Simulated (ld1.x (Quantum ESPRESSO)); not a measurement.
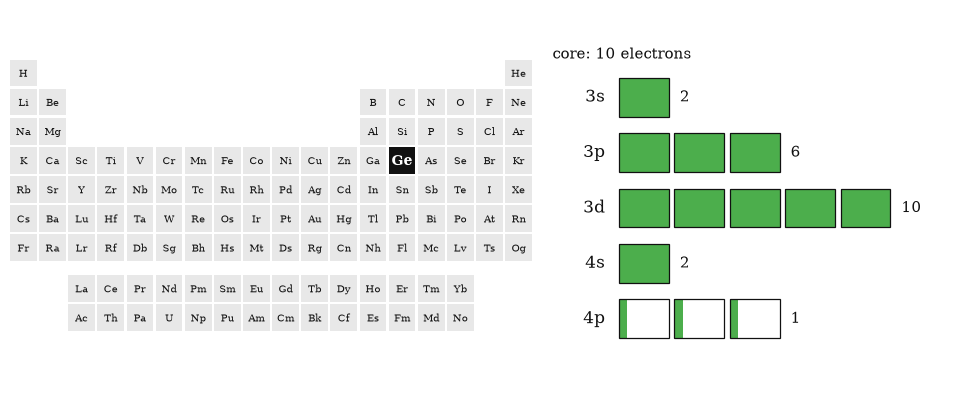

Figure 1. Left, the place of germanium in the periodic table; right, the valence shells of the reference configuration: a box for each of the 2l + 1 orbitals, shaded by the share of the shell that is filled, with the electron count at the right.

**Ge: pseudopotential generation (part 1 of 2)**

System: germanium (Ge, Z = 32), core [Ne], reference valence 3s2 3p6 3d10 4s2 4p1 (an ion of charge +1), valence charge 22.
Method: TM potential, PBE, scalar-relativistic, made with ld1.x (Quantum ESPRESSO) 7.5.

## Input
```
 &input
   title='Ge', zed=32., rel=1, dft='PBE', iswitch=3,
   config='[Ar] 3d10 4s2 4p1',
   nld=3, rlderiv=1.15, eminld=-15.0, emaxld=5.0, deld=0.04
 /
 &inputp
   pseudotype=2, tm=.true., lloc=-2, rcloc=1.05,
   nlcc=.true.,
   file_pseudopw='Ge.UPF', file_wfcaegen='ae.wfc', file_wfcncgen='nc.wfc', file_beta='beta', file_chi='chi'
 /
3
3S  1  0   2.00   0.00  1.05  1.05  0.0
3P  2  1   6.00   0.00  0.85  0.85  0.0
3D  3  2  10.00   0.00  1.05  1.05  0.0
 &test
   configts(1)='3s2 3p6 3d10 4s2 4p1'
 /
```

## Input of the test run
```
 &input
   title='Ge', zed=32., rel=1, dft='PBE', iswitch=2,
   config='[Ar] 3d10 4s2 4p1'
 /
 &test
   file_pseudo='Ge.UPF', nconf=8,
   configts(1)='3s2 3p6 3d10 4s2 4p1',
   configts(2)='3s2 3p6 3d10 4s2 4p2',
   configts(3)='3s2 3p6 3d10 4s2 4p0',
   configts(4)='3s2 3p6 3d10 4s1 4p0',
   configts(5)='3s2 3p6 3d10 4s2 4p2.3',
   configts(6)='3s2 3p5 3d10 4s2 4p2',
   configts(7)='3s1 3p6 3d10 4s2 4p2',
   configts(8)='3s2 3p6 3d9 4s2 4p2'
 /
```

Run as:
```bash
ld1.x < Ge.in > Ge.out
```

## The program's output
```
     Program LD1 v.7.5
     --------------------------- All-electron run ----------------------------

     Ge
     scalar relativistic calculation

     atomic number is 32.00
     dft =PBE   lsd =0 sic =0 latt =0  beta=0.20 tr2=1.0E-14
     Exchange-correlation= PBE
                           (   1   4   3   4   0   0   0)
     mesh =1207 r(mesh) = 100.41023 a.u. xmin = -7.00 dx = 0.01250
     1 Ry =  13.60569312 eV, c = 137.03599908

     n l     nl                  e(Ry)          e(Ha)          e(eV)
     1 0     1S 1( 2.00)      -806.3012      -403.1506    -10970.2868
     2 0     2S 1( 2.00)      -101.4893       -50.7447     -1380.8324
     2 1     2P 1( 6.00)       -88.7687       -44.3843     -1207.7591
     3 0     3S 1( 2.00)       -13.0472        -6.5236      -177.5166
     3 1     3P 1( 6.00)        -9.1614        -4.5807      -124.6470
     3 2     3D 1(10.00)        -2.8164        -1.4082       -38.3186
     4 0     4S 1( 2.00)        -1.4596        -0.7298       -19.8584
     4 1     4P 1( 1.00)        -0.8263        -0.4131       -11.2421

     final scf error:  4.8E-15 reached in  33 iterations

     Etot =   -4197.122869 Ry,   -2098.561434 Ha,  -57104.765750 eV

     Ekin =    4273.191126 Ry,    2136.595563 Ha,   58139.727116 eV
     Encl =  -10095.359823 Ry,   -5047.679912 Ha, -137354.367721 eV
     Eh   =    1783.603090 Ry,     891.801545 Ha,   24267.156293 eV
     Exc  =    -158.557261 Ry,     -79.278631 Ha,   -2157.281438 eV

     normalization and overlap integrals

     s(1S/1S) =  1.000000  <r> =   0.0470  <r2> =    0.0030  r(max) =   0.0309
     s(2S/2S) =  1.000000  <r> =   0.2100  <r2> =    0.0520  r(max) =   0.1754
     s(2P/2P) =  1.000000  <r> =   0.1837  <r2> =    0.0414  r(max) =   0.1418
     s(3S/3S) =  1.000000  <r> =   0.6242  <r2> =    0.4495  r(max) =   0.5402
     s(3P/3P) =  1.000000  <r> =   0.6470  <r2> =    0.4929  r(max) =   0.5402
     s(3D/3D) =  1.000000  <r> =   0.7349  <r2> =    0.6921  r(max) =   0.5012
     s(4S/4S) =  1.000000  <r> =   2.0298  <r2> =    4.7228  r(max) =   1.7062
     s(4P/4P) =  1.000000  <r> =   2.5549  <r2> =    7.5850  r(max) =   2.0839

     ------------------------ End of All-electron run ------------------------

     --------------------- Generating NC pseudopotential ---------------------

      Generating local potential from pseudized AE potential:
      Matching radius rcloc =   1.0500
      Enforcing V''(0)=0 (lloc=-2)

      Local pseudo, rcloc= 1.061 Estimated cut-off energy=    28.02 Ry

      Computing core charge for nlcc:

       r > 0.28 : true rho core
       r < 0.28 : rho core = a sin(br)/r    a= 111.25  b=   9.26

      Integrated core pseudo-charge :   7.71

      Wfc   3S  rcut= 1.061  Using Troullier-Martins method

      Wfc   3P  rcut= 0.847  Using Troullier-Martins method

      Wfc   3D  rcut= 1.061  Using Troullier-Martins method

     ------------------- End of pseudopotential generation -------------------

     --------------------------- All-electron run ----------------------------

     Ge
     scalar relativistic calculation

     atomic number is 32.00
     dft =PBE   lsd =0 sic =0 latt =0  beta=0.20 tr2=1.0E-14
     Exchange-correlation= PBE
                           (   1   4   3   4   0   0   0)
     mesh =1207 r(mesh) = 100.41023 a.u. xmin = -7.00 dx = 0.01250
     1 Ry =  13.60569312 eV, c = 137.03599908

     n l     nl                  e(Ry)          e(Ha)          e(eV)
     1 0     1S 1( 2.00)      -806.3012      -403.1506    -10970.2868
     2 0     2S 1( 2.00)      -101.4893       -50.7447     -1380.8324
     2 1     2P 1( 6.00)       -88.7687       -44.3843     -1207.7591
     3 0     3S 1( 2.00)       -13.0472        -6.5236      -177.5166
     3 1     3P 1( 6.00)        -9.1614        -4.5807      -124.6470
     3 2     3D 1(10.00)        -2.8164        -1.4082       -38.3186
     4 0     4S 1( 2.00)        -1.4596        -0.7298       -19.8584
     4 1     4P 1( 1.00)        -0.8263        -0.4131       -11.2421

     final scf error:  4.8E-15 reached in  33 iterations

     Etot =   -4197.122869 Ry,   -2098.561434 Ha,  -57104.765750 eV

     Ekin =    4273.191126 Ry,    2136.595563 Ha,   58139.727116 eV
     Encl =  -10095.359823 Ry,   -5047.679912 Ha, -137354.367721 eV
     Eh   =    1783.603090 Ry,     891.801545 Ha,   24267.156293 eV
     Exc  =    -158.557261 Ry,     -79.278631 Ha,   -2157.281438 eV

     normalization and overlap integrals

     s(1S/1S) =  1.000000  <r> =   0.0470  <r2> =    0.0030  r(max) =   0.0309
     s(2S/2S) =  1.000000  <r> =   0.2100  <r2> =    0.0520  r(max) =   0.1754
     s(2P/2P) =  1.000000  <r> =   0.1837  <r2> =    0.0414  r(max) =   0.1418
     s(3S/3S) =  1.000000  <r> =   0.6242  <r2> =    0.4495  r(max) =   0.5402
     s(3P/3P) =  1.000000  <r> =   0.6470  <r2> =    0.4929  r(max) =   0.5402
     s(3D/3D) =  1.000000  <r> =   0.7349  <r2> =    0.6921  r(max) =   0.5012
     s(4S/4S) =  1.000000  <r> =   2.0298  <r2> =    4.7228  r(max) =   1.7062
     s(4P/4P) =  1.000000  <r> =   2.5549  <r2> =    7.5850  r(max) =   2.0839

     ------------------------ End of All-electron run ------------------------

     Computing logarithmic derivative in   1.15089

       Warning: n=2, l=1 expected 0 nodes, found 1
       Setting wfc to zero for this iteration
       (This warning will only be printed once per wavefunction)

       Warning: n=3, l=2 expected 0 nodes, found 1
       Setting wfc to zero for this iteration
       (This warning will only be printed once per wavefunction)

     Computing logarithmic derivative in   1.15089
     Computing the partial wave expansion
     R is outside the sphere for l=    0 j= 0.00
     R is outside the sphere for l=    1 j= 0.00
     R is outside the sphere for l=    2 j= 0.00

     ---------------------- Testing the pseudopotential ----------------------

     Ge
     scalar relativistic calculation

     atomic number is 32.00   valence charge is 22.00
     dft =PBE   lsd =0 sic =0 latt =0  beta=0.20 tr2=1.0E-14
     mesh =1207 r(mesh) = 100.41023 xmin = -7.00 dx = 0.01250

     n l     nl             e AE (Ry)        e PS (Ry)    De AE-PS (Ry)
     1 0     3S   1( 2.00)      -13.04723      -13.04721       -0.00002
     2 1     3P   1( 6.00)       -9.16139       -9.16150        0.00012
     3 2     3D   1(10.00)       -2.81637       -2.81639        0.00002
     2 0     4S   1( 2.00)       -1.45956       -1.51212        0.05255  !
     3 1     4P   1( 1.00)       -0.82628       -0.81206       -0.01422  !

     eps = 1.5E-15  iter = 16

     Etot =   -4197.122869 Ry,   -2098.561434 Ha,  -57104.765750 eV
     Etotps =  -608.972762 Ry,    -304.486381 Ha,   -8285.496514 eV

     Ekin =     337.736682 Ry,     168.868341 Ha,    4595.141646 eV
     Encl =   -1136.006102 Ry,    -568.003051 Ha,  -15456.150415 eV
     Ehrt =     483.992408 Ry,     241.996204 Ha,    6585.052171 eV
     Ecxc =     -78.664813 Ry,     -39.332406 Ha,   -1070.289300 eV
     (Ecc =     -25.368695 Ry,     -12.684347 Ha,    -345.158673 eV)
     Epseu=    -216.030936 Ry,    -108.015468 Ha,   -2939.250616 eV

     ---------------------- End of pseudopotential test ----------------------
```

## Output of the test run (extracts)
```
     ---------------------- Testing the pseudopotential ----------------------

     Ge
     scalar relativistic calculation

     atomic number is 32.00   valence charge is 22.00
     dft =PBE   lsd =0 sic =0 latt =0  beta=0.20 tr2=1.0E-14
     mesh =1207 r(mesh) = 100.41023 xmin = -7.00 dx = 0.01250

     n l     nl             e AE (Ry)        e PS (Ry)    De AE-PS (Ry)
     1 0     3S   1( 2.00)      -13.04723      -13.04721       -0.00002
     2 1     3P   1( 6.00)       -9.16139       -9.16150        0.00012
     3 2     3D   1(10.00)       -2.81637       -2.81639        0.00002
     2 0     4S   1( 2.00)       -1.45956       -1.51212        0.05255  !
     3 1     4P   1( 1.00)       -0.82628       -0.81206       -0.01422  !

     eps = 2.0E-15  iter = 16

     Etot =   -4197.122869 Ry,   -2098.561434 Ha,  -57104.765750 eV
     Etotps =  -608.972761 Ry,    -304.486381 Ha,   -8285.496509 eV

     Ekin =     337.736682 Ry,     168.868341 Ha,    4595.141652 eV
     Encl =   -1136.006102 Ry,    -568.003051 Ha,  -15456.150414 eV
     Ehrt =     483.992407 Ry,     241.996204 Ha,    6585.052169 eV
     Ecxc =     -78.664813 Ry,     -39.332406 Ha,   -1070.289300 eV
     (Ecc =     -25.368695 Ry,     -12.684347 Ha,    -345.158673 eV)
     Epseu=    -216.030936 Ry,    -108.015468 Ha,   -2939.250617 eV

     ---------------------- End of pseudopotential test ----------------------

     ---------------------- Testing the pseudopotential ----------------------

     Ge
     scalar relativistic calculation

     atomic number is 32.00   valence charge is 22.00
     dft =PBE   lsd =0 sic =0 latt =0  beta=0.20 tr2=1.0E-14
     mesh =1207 r(mesh) = 100.41023 xmin = -7.00 dx = 0.01250

     n l     nl             e AE (Ry)        e PS (Ry)    De AE-PS (Ry)
     1 0     3S   1( 2.00)      -12.38385      -12.38644        0.00259
     2 1     3P   1( 6.00)       -8.49795       -8.50048        0.00254
     3 2     3D   1(10.00)       -2.15431       -2.15630        0.00199
     2 0     4S   1( 2.00)       -0.86222       -0.90272        0.04050  !
     3 1     4P   1( 2.00)       -0.28630       -0.26403       -0.02227  !

     eps = 8.9E-15  iter = 19

     Etot =   -4197.669992 Ry,   -2098.834996 Ha,  -57112.209742 eV
     Etotps =  -609.500640 Ry,    -304.750320 Ha,   -8292.678664 eV
     dEtot_ae =      -0.547123 Ry
     dEtot_ps =      -0.527879 Ry,   Delta E=      -0.019245 Ry

     Ekin =     338.185627 Ry,     169.092813 Ha,    4601.249856 eV
     Encl =   -1150.459729 Ry,    -575.229864 Ha,  -15652.802021 eV
     Ehrt =     498.002674 Ry,     249.001337 Ha,    6775.671551 eV
     Ecxc =     -79.179899 Ry,     -39.589949 Ha,   -1077.297407 eV
     (Ecc =     -25.368695 Ry,     -12.684347 Ha,    -345.158673 eV)
     Epseu=    -216.049312 Ry,    -108.024656 Ha,   -2939.500644 eV

     ---------------------- End of pseudopotential test ----------------------

     ---------------------- Testing the pseudopotential ----------------------

     Ge
     scalar relativistic calculation

     atomic number is 32.00   valence charge is 22.00
     dft =PBE   lsd =0 sic =0 latt =0  beta=0.20 tr2=1.0E-14
     mesh =1207 r(mesh) = 100.41023 xmin = -7.00 dx = 0.01250

     n l     nl             e AE (Ry)        e PS (Ry)    De AE-PS (Ry)
     1 0     3S   1( 2.00)      -13.85029      -13.84949       -0.00080
     2 1     3P   1( 6.00)       -9.96437       -9.96384       -0.00053
     3 2     3D   1(10.00)       -3.61570       -3.61614        0.00045
     2 0     4S   1( 2.00)       -2.14976       -2.22696        0.07719  !
     3 1     4P   1( 0.00)       -1.45571       -1.46075        0.00504  !

     eps = 8.3E-15  iter = 12

     Etot =   -4195.988126 Ry,   -2097.994063 Ha,  -57089.326796 eV
     Etotps =  -607.843307 Ry,    -303.921653 Ha,   -8270.129499 eV
     dEtot_ae =       1.134742 Ry
     dEtot_ps =       1.129454 Ry,   Delta E=       0.005288 Ry

     Ekin =     336.992476 Ry,     168.496238 Ha,    4585.016213 eV
     Encl =   -1118.465568 Ry,    -559.232784 Ha,  -15217.499287 eV
     Ehrt =     467.732687 Ry,     233.866344 Ha,    6363.827403 eV
     Ecxc =     -78.024725 Ry,     -39.012362 Ha,   -1061.580463 eV
     (Ecc =     -25.368695 Ry,     -12.684347 Ha,    -345.158673 eV)
     Epseu=    -216.078177 Ry,    -108.039088 Ha,   -2939.893365 eV

     ---------------------- End of pseudopotential test ----------------------

     ---------------------- Testing the pseudopotential ----------------------

     Ge
     scalar relativistic calculation

     atomic number is 32.00   valence charge is 22.00
     dft =PBE   lsd =0 sic =0 latt =0  beta=0.20 tr2=1.0E-14
     mesh =1207 r(mesh) = 100.41023 xmin = -7.00 dx = 0.01250

     n l     nl             e AE (Ry)        e PS (Ry)    De AE-PS (Ry)
     1 0     3S   1( 2.00)      -14.88343      -14.92120        0.03776  !
     2 1     3P   1( 6.00)      -10.99652      -11.03143        0.03491  !
     3 2     3D   1(10.00)       -4.63739       -4.67265        0.03526  !
     2 0     4S   1( 1.00)       -2.97339       -3.10087        0.12748  !
     3 1     4P   1( 0.00)       -2.20993       -2.24941        0.03948  !

     eps = 3.2E-15  iter = 12

     Etot =   -4193.431031 Ry,   -2096.715516 Ha,  -57054.535744 eV
     Etotps =  -605.184211 Ry,    -302.592106 Ha,   -8233.950662 eV
     dEtot_ae =       3.691837 Ry
     dEtot_ps =       3.788550 Ry,   Delta E=      -0.096713 Ry

     Ekin =     337.233045 Ry,     168.616522 Ha,    4588.289317 eV
     Encl =   -1095.108990 Ry,    -547.554495 Ha,  -14899.716854 eV
     Ehrt =     447.182576 Ry,     223.591288 Ha,    6084.228898 eV
     Ecxc =     -77.126033 Ry,     -38.563016 Ha,   -1049.353134 eV
     (Ecc =     -25.368695 Ry,     -12.684347 Ha,    -345.158673 eV)
     Epseu=    -217.364809 Ry,    -108.682405 Ha,   -2957.398888 eV

     ---------------------- End of pseudopotential test ----------------------

     ---------------------- Testing the pseudopotential ----------------------

     Ge
     scalar relativistic calculation

     atomic number is 32.00   valence charge is 22.00
     dft =PBE   lsd =0 sic =0 latt =0  beta=0.20 tr2=1.0E-14
     mesh =1207 r(mesh) = 100.41023 xmin = -7.00 dx = 0.01250

     n l     nl             e AE (Ry)        e PS (Ry)    De AE-PS (Ry)
     1 0     3S   1( 2.00)      -12.22085      -12.22614        0.00529  !
     2 1     3P   1( 6.00)       -8.33493       -8.34011        0.00519  !
     3 2     3D   1(10.00)       -1.99138       -1.99597        0.00460
     2 0     4S   1( 2.00)       -0.70960       -0.75020        0.04060  !
     3 1     4P   1( 2.30)       -0.14906       -0.12747       -0.02159  !

     eps = 5.1E-15  iter = 19

     Etot =   -4197.734933 Ry,   -2098.867466 Ha,  -57113.093307 eV
     Etotps =  -609.558957 Ry,    -304.779478 Ha,   -8293.472106 eV
     dEtot_ae =      -0.612064 Ry
     dEtot_ps =      -0.586196 Ry,   Delta E=      -0.025869 Ry

     Ekin =     338.258017 Ry,     169.129009 Ha,    4602.234780 eV
     Encl =   -1153.968706 Ry,    -576.984353 Ha,  -15700.544086 eV
     Ehrt =     501.510607 Ry,     250.755304 Ha,    6823.399421 eV
     Ecxc =     -79.297377 Ry,     -39.648688 Ha,   -1078.895773 eV
     (Ecc =     -25.368695 Ry,     -12.684347 Ha,    -345.158673 eV)
     Epseu=    -216.061499 Ry,    -108.030749 Ha,   -2939.666448 eV

     ---------------------- End of pseudopotential test ----------------------

     ---------------------- Testing the pseudopotential ----------------------

     Ge
     scalar relativistic calculation

     atomic number is 32.00   valence charge is 22.00
     dft =PBE   lsd =0 sic =0 latt =0  beta=0.20 tr2=1.0E-14
     mesh =1207 r(mesh) = 100.41023 xmin = -7.00 dx = 0.01250

     n l     nl             e AE (Ry)        e PS (Ry)    De AE-PS (Ry)
     1 0     3S   1( 2.00)      -13.92861      -13.96369        0.03507  !
     2 1     3P   1( 5.00)      -10.02625      -10.04791        0.02166  !
     3 2     3D   1(10.00)       -3.62134       -3.63858        0.01724  !
     2 0     4S   1( 2.00)       -1.67628       -1.74495        0.06866  !
     3 1     4P   1( 2.00)       -0.97088       -0.94346       -0.02742  !

     eps = 9.5E-15  iter = 13

     Etot =   -4188.432515 Ry,   -2094.216257 Ha,  -56986.527461 eV
     Etotps =  -600.247804 Ry,    -300.123902 Ha,   -8166.787413 eV
     dEtot_ae =       8.690354 Ry
     dEtot_ps =       8.724958 Ry,   Delta E=      -0.034604 Ry

     Ekin =     341.605118 Ry,     170.802559 Ha,    4647.774405 eV
     Encl =   -1115.479492 Ry,    -557.739746 Ha,  -15176.871647 eV
     Ehrt =     467.949475 Ry,     233.974737 Ha,    6366.776950 eV
     Ecxc =     -77.394154 Ry,     -38.697077 Ha,   -1053.001114 eV
     (Ecc =     -25.368695 Ry,     -12.684347 Ha,    -345.158673 eV)
     Epseu=    -216.928750 Ry,    -108.464375 Ha,   -2951.466008 eV

     ---------------------- End of pseudopotential test ----------------------

     ---------------------- Testing the pseudopotential ----------------------

     Ge
     scalar relativistic calculation

     atomic number is 32.00   valence charge is 22.00
     dft =PBE   lsd =0 sic =0 latt =0  beta=0.20 tr2=1.0E-14
     mesh =1207 r(mesh) = 100.41023 xmin = -7.00 dx = 0.01250

     n l     nl             e AE (Ry)        e PS (Ry)    De AE-PS (Ry)
     1 0     3S   1( 1.00)      -13.94586      -14.00995        0.06409  !
     2 1     3P   1( 6.00)      -10.04266      -10.07979        0.03713  !
     3 2     3D   1(10.00)       -3.63876       -3.66322        0.02446  !
     2 0     4S   1( 2.00)       -1.67698       -1.74898        0.07199  !
     3 1     4P   1( 2.00)       -0.97103       -0.94350       -0.02753  !

     eps = 2.8E-15  iter = 14

     Etot =   -4184.529428 Ry,   -2092.264714 Ha,  -56933.423262 eV
     Etotps =  -596.324887 Ry,    -298.162443 Ha,   -8113.413414 eV
     dEtot_ae =      12.593441 Ry
     dEtot_ps =      12.647874 Ry,   Delta E=      -0.054434 Ry

     Ekin =     351.320190 Ry,     175.660095 Ha,    4779.954692 eV
     Encl =   -1115.090141 Ry,    -557.545070 Ha,  -15171.574262 eV
     Ehrt =     467.502523 Ry,     233.751262 Ha,    6360.695864 eV
     Ecxc =     -77.223986 Ry,     -38.611993 Ha,   -1050.685857 eV
     (Ecc =     -25.368695 Ry,     -12.684347 Ha,    -345.158673 eV)
     Epseu=    -222.833473 Ry,    -111.416737 Ha,   -3031.803851 eV

     ---------------------- End of pseudopotential test ----------------------

     ---------------------- Testing the pseudopotential ----------------------

     Ge
     scalar relativistic calculation

     atomic number is 32.00   valence charge is 22.00
     dft =PBE   lsd =0 sic =0 latt =0  beta=0.20 tr2=1.0E-14
     mesh =1207 r(mesh) = 100.41023 xmin = -7.00 dx = 0.01250

     n l     nl             e AE (Ry)        e PS (Ry)    De AE-PS (Ry)
     1 0     3S   1( 2.00)      -13.87318      -13.89418        0.02100  !
     2 1     3P   1( 6.00)       -9.96991       -9.98558        0.01568  !
     3 2     3D   1( 9.00)       -3.58009       -3.58317        0.00308
     2 0     4S   1( 2.00)       -1.67091       -1.73761        0.06670  !
     3 1     4P   1( 2.00)       -0.96867       -0.94177       -0.02690  !

     eps = 2.1E-15  iter = 14

     Etot =   -4194.826643 Ry,   -2097.413321 Ha,  -57073.524006 eV
     Etotps =  -606.653700 Ry,    -303.326850 Ha,   -8253.944076 eV
     dEtot_ae =       2.296226 Ry
     dEtot_ps =       2.319061 Ry,   Delta E=      -0.022835 Ry

     Ekin =     328.578171 Ry,     164.289085 Ha,    4470.533755 eV
     Encl =   -1116.829009 Ry,    -558.414504 Ha,  -15195.232761 eV
     Ehrt =     468.991910 Ry,     234.495955 Ha,    6380.960005 eV
     Ecxc =     -77.543952 Ry,     -38.771976 Ha,   -1055.039216 eV
     (Ecc =     -25.368695 Ry,     -12.684347 Ha,    -345.158673 eV)
     Epseu=    -209.850820 Ry,    -104.925410 Ha,   -2855.165858 eV

     ---------------------- End of pseudopotential test ----------------------
```

(Continued in part 2.) Outcome of the run: generated; the pseudo-atom misses its reference levels by up to 0.71 eV (4s, which has no pseudo-wave of its own); ld1.x warns of wrong node counts.

The calculation behind this took 1.8 s of wall time on one thread (processor not recorded).
